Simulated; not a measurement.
Run report: SiH, geometry relaxation

System: SiH, multiplicity 2.
Method: HF/6-31G*, UHF.

The geometry comes from this level: PBE0-D4/def2-TZVP.

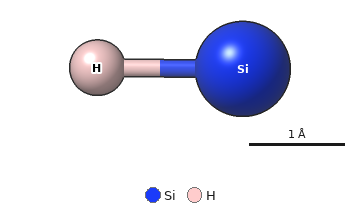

Fig. 1: The structure as given in the input (ball-and-stick view, seen at a tilt).

## Input
```yaml
crystal:
  periodic: [false, false, false]
  atoms:
    - symbol: Si
      position_ang: [0.000000, 0.000000, -0.007580]
    - symbol: H
      position_ang: [-0.000000, -0.000000, 1.524140]
basis:
  gaussian: {orbitals: "6-31G*"}
hamiltonian: {xc: hf}
relax: {f_tol: 0.002}
magnetization: {spin_polarized: true, initial_magnetization: 1}
output: {orbitals: {seedname: orbitals}}
```

Hardware: 1 thread of Arm Neoverse V1, 24 GiB of memory available, shared host.

Run as:
```bash
dft run run.yaml --threads 1 --pin off --max-ram 3480MiB --events-out events.jsonl --progress --plain --runs-dir runs
```

## The program's output
```
The last accepted step is kept in runs//last_step.txt (removed where the run ends without a failure and the disk answers)
Functional definition: HF
  name "HF"
  exchange = exact_x
  correlation = 0
205 factors; integrals over basis functions are off by at most 4.0e-4 eV
mean field evaluation 1: about -7874.9446 eV, gradient 4.7e0 eV
mean field evaluation 2: about -7874.9459 eV, gradient 4.7e0 eV
mean field evaluation 4: about -7875.2387 eV, gradient 3.8e-1 eV
mean field evaluation 8: about -7875.2412 eV, gradient 1.3e-5 eV
mean field evaluation 16: about -7875.0453 eV, gradient 1.3e0 eV
mean field evaluation 32: about -7875.2035 eV, gradient 1.6e0 eV
mean field -7875.24119773 eV, -289.4097759863 hartree, gradient 6.5e-6 eV, S^2 0.760857; 0 other end points of the search recorded, 0 dependent functions left out
the calculation of the forces begins
reference -7875.24119773 eV, -289.4097759863 hartree; 8, 7 occupied and 13, 14 virtual orbitals, 205 factors
relax step   1: F+E_penalty+E_count = -7875.24119773 eV  Δ(F+E_penalty+E_count) = +0.000e0 eV  max|allowed force component| = 2.703e-1 eV/Å  Δτ_max = 0.0000 Å  (61 SCF iters, accepted)
these checks for a lower state are left out or cut short: starts, cluster_reference, orbital_swaps, neighbouring_geometries, increment
205 factors; integrals over basis functions are off by at most 4.1e-4 eV
mean field -7875.24337463 eV, -289.4098559861 hartree, gradient 3.0e-6 eV, S^2 0.760886; 0 other end points of the search recorded, 0 dependent functions left out
the calculation of the forces begins
reference -7875.24337463 eV, -289.4098559861 hartree; 8, 7 occupied and 13, 14 virtual orbitals, 205 factors
relax step   2: F+E_penalty+E_count = -7875.24337463 eV  Δ(F+E_penalty+E_count) = -2.177e-3 eV  max|allowed force component| = 5.079e-2 eV/Å  Δτ_max = 0.0067 Å  (31 SCF iters, accepted)
these checks for a lower state are left out or cut short: starts, cluster_reference, orbital_swaps, neighbouring_geometries, increment
205 factors; integrals over basis functions are off by at most 4.2e-4 eV
mean field -7875.24345108 eV, -289.4098587954 hartree, gradient 4.1e-6 eV, S^2 0.760892; 0 other end points of the search recorded, 0 dependent functions left out
the calculation of the forces begins
reference -7875.24345108 eV, -289.4098587954 hartree; 8, 7 occupied and 13, 14 virtual orbitals, 205 factors
relax step   3: F+E_penalty+E_count = -7875.24345108 eV  Δ(F+E_penalty+E_count) = -7.645e-5 eV  max|allowed force component| = 4.008e-4 eV/Å  Δτ_max = 0.0015 Å  (25 SCF iters, accepted)
205 factors; integrals over basis functions are off by at most 4.2e-4 eV
mean field evaluation 64: about -7875.2409 eV, gradient 3.7e-1 eV
mean field evaluation 96: about -7875.2435 eV, gradient 4.1e-6 eV
```

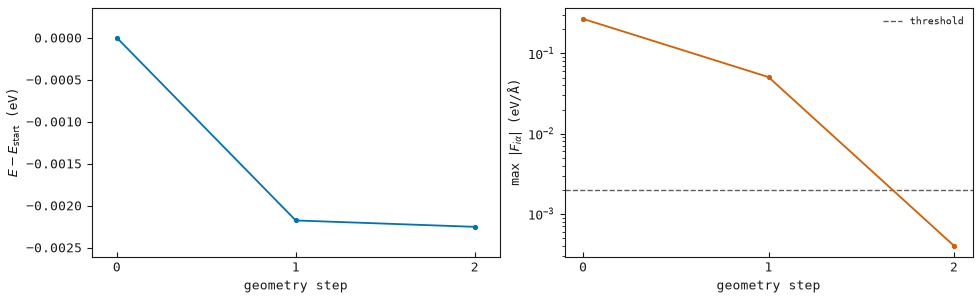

Fig. 2: Progress of the relaxation, step by step (the first geometry is step 0 here and step 1 in the log). After 2 geometry steps the energy has fallen by 0.002 eV. The largest force component goes from 0.27 to 0.0004 eV/Å. The largest moves after the best rigid fit, 0.008 Å, are those of Si1 and H2. By element the largest moves are Si 0.008 Å, H 0.008 Å. Distances before and after: Si1–H2 1.532 → 1.515 Å. (Atoms are counted from 1 in the order of the input.)

```
mean field -7875.24345108 eV, -289.4098587954 hartree, gradient 4.1e-6 eV, S^2 0.760892; 1 other end points of the search recorded, 0 dependent functions left out
the calculation of the forces begins
reference -7875.24345108 eV, -289.4098587954 hartree; 8, 7 occupied and 13, 14 virtual orbitals, 205 factors
Total energy: -7875.24345108 eV, -289.4098587954 hartree
Atom 0 at     0.000000     0.000000     0.000668 Å, force     0.000000    -0.000000    -0.000401 eV/Å
Atom 1 at    -0.000000    -0.000000     1.515892 Å, force    -0.000000     0.000000     0.000401 eV/Å
Dipole moment:    -0.000000     0.000000     0.094272 e Å
```

## Trajectory as extended XYZ (Å, eV, eV/Å), 3 frames, from step=1 to step=3
```
2
Properties=species:S:1:pos:R:3:forces:R:3 step=1 energy=-7875.24120
Si    0.0000    0.0000   -0.0076    0.0000   0.0000   0.2703
H     0.0000    0.0000    1.5241    0.0000   0.0000  -0.2703
2
Properties=species:S:1:pos:R:3:forces:R:3 step=2 energy=-7875.24338
Si    0.0000    0.0000   -0.0008    0.0000   0.0000   0.0508
H     0.0000    0.0000    1.5174    0.0000   0.0000  -0.0508
2
Properties=species:S:1:pos:R:3:forces:R:3 step=3 energy=-7875.24345
Si    0.0000    0.0000    0.0007    0.0000   0.0000  -0.0004
H     0.0000    0.0000    1.5159    0.0000   0.0000   0.0004
```

## Summary

```json
{"quantity": "outcome", "value": "converged"}
{"quantity": "total energy", "value": "−289.409859 hartree"}
{"quantity": "basis functions", "value": "21"}
{"quantity": "largest force", "value": "0.000 eV/Å"}
{"quantity": "⟨S²⟩", "value": "0.761"}
{"quantity": "SCF solution under orbital rotations", "value": "stable"}
{"quantity": "HOMO (either spin)", "value": "−7.97 eV"}
{"quantity": "LUMO (either spin)", "value": "0.02 eV"}
{"quantity": "dipole moment", "value": "0.45 D"}
{"quantity": "wall time", "value": "0.54 s"}
{"quantity": "peak memory", "value": "0.082 GiB"}
```
